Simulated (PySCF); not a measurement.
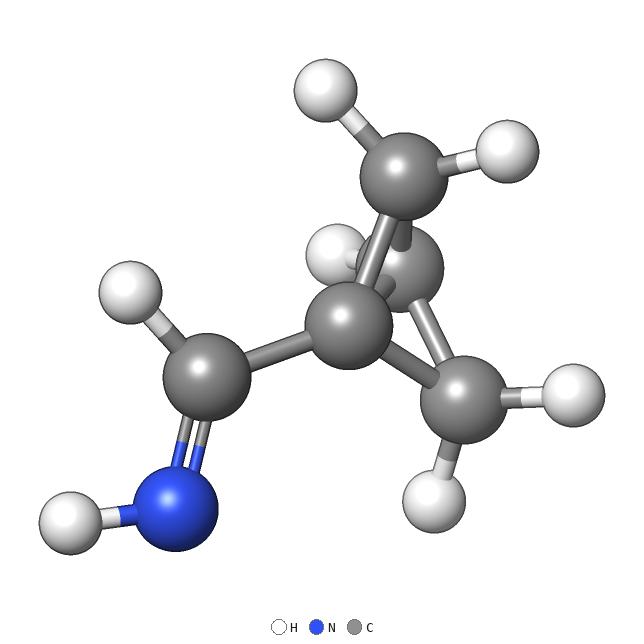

Rendered structure (ball-and-stick style). Multiple sticks mark multiple bonds (one Kekulé form).

Give the formula.

Answer. C₅H₇N, 13 atoms: 5 carbon, 7 hydrogen and 1 nitrogen.

Name some functional groups or characteristic bonds that it holds.

Answer. Among them: imine.

Count the bonded pairs by element.

Answer. 6 C–C, 6 C–H, 1 N–H, 1 C–N.

What is the point group of this geometry?

Answer. C1.

Does it have rings?

Answer. Independent rings (smallest set): 2 of 3 members.

More results for the same structure follow; atom numbers are the same in all pictures, views and colours differ. Computed geometry: PBE0-D3(BJ)/def2-SVP optimisation. No frequency run is at hand to confirm it as a minimum.

## Quadrupole coupling

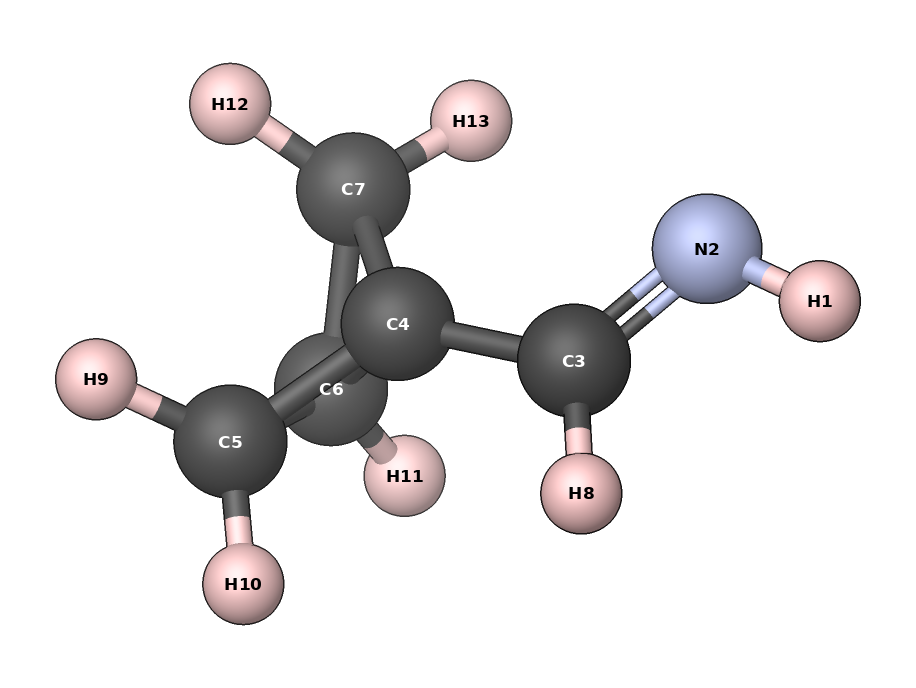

No frequency run is at hand to confirm it as a minimum. Electric field gradients from the ground-state density, PBE0/pcSseg-1 in methanol (IEF-PCM) (PySCF 2.14.0), non-relativistic apart from any core potentials.

Give the largest field-gradient component, the quadrupole coupling constant and the asymmetry for 14N at N2 (Q = 20.44 mb), 2H at H1 (Q = 2.86 mb), 2H at H8 (Q = 2.86 mb), 2H at H9 (Q = 2.86 mb), 2H at H10 (Q = 2.86 mb).

| atom | V_zz (a.u.) | e²qQ/h (MHz) | η |
| --- | --- | --- | --- |
| N2 | −0.869 | −4.18 | 0.27 |
| H1 | 0.372 | 0.250 | 0.01 |
| H8 | 0.265 | 0.178 | 0.06 |
| H9 | 0.290 | 0.195 | 0.07 |
| H10 | 0.294 | 0.198 | 0.07 |

## Dipole moment

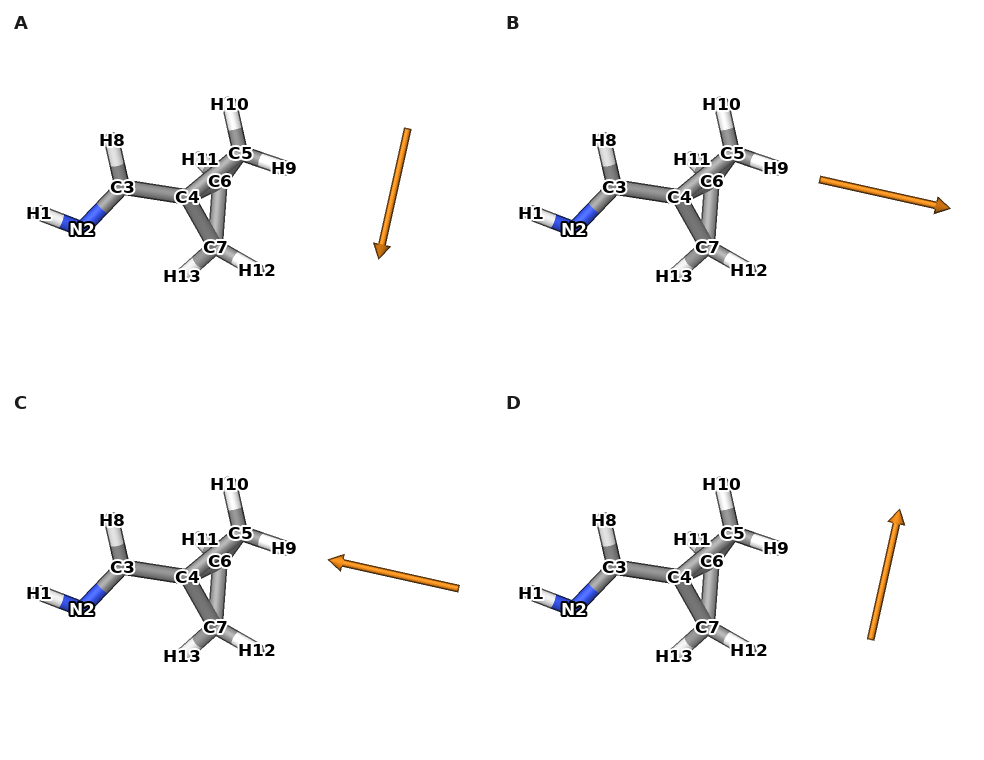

The same molecule four times, each with an arrow. No frequency run is at hand to confirm it as a minimum. Method: B3LYP/def2-SVPD in tetrahydrofuran (IEF-PCM) (PySCF 2.14.0).

Which arrow points along the dipole moment, from the negative to the positive end?

Answer. D. The dipole moment is 2.92 D; it points from the side of H13 to the side of H10 (the outermost atoms at the two ends).

## Excitation

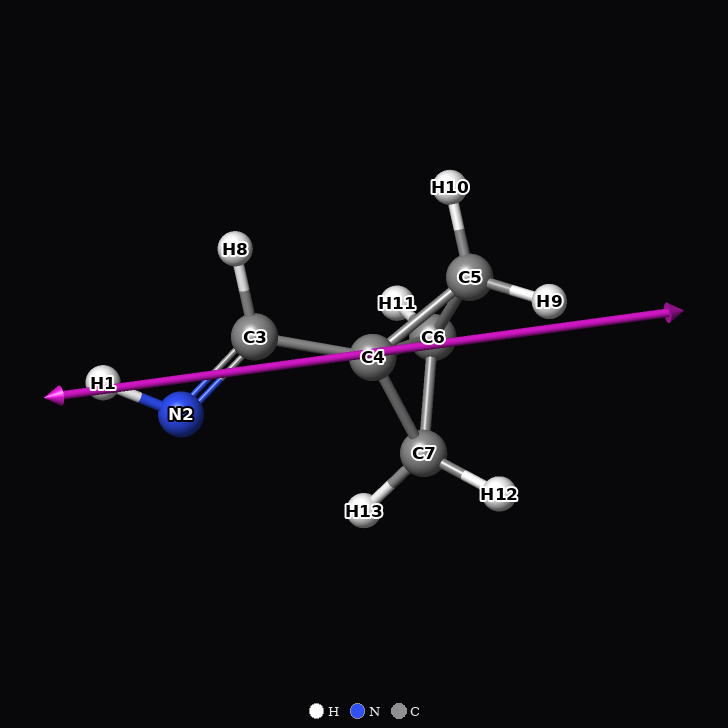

The double arrow shows the direction of the transition dipole to excited singlet state 2 (its length means nothing). No frequency run is at hand to confirm it as a minimum. Properties computed with TDDFT B3LYP/def2-SVPD, vertical, gas phase, core orbitals frozen in the response (PySCF 2.14.0).

Where does the transition lie, and how strong is it?

Answer. 5.83 eV (213 nm), oscillator strength 0.30, mainly HOMO → LUMO (weight 0.90); transition dipole 3.70 D.

Wall-clock times with 13 atoms in the input: PBE0/pcSseg-1 NMR shielding, 11 s; TDDFT B3LYP/def2-SVPD (2 runs), 15 to 21 s each; PBE0-D3(BJ)/def2-SVP geometry optimisation, 50 s. They ran on one thread of Intel Xeon Platinum 8559C. This isn't a like-for-like benchmark. The hosts were shared with other jobs, which can slow a run.
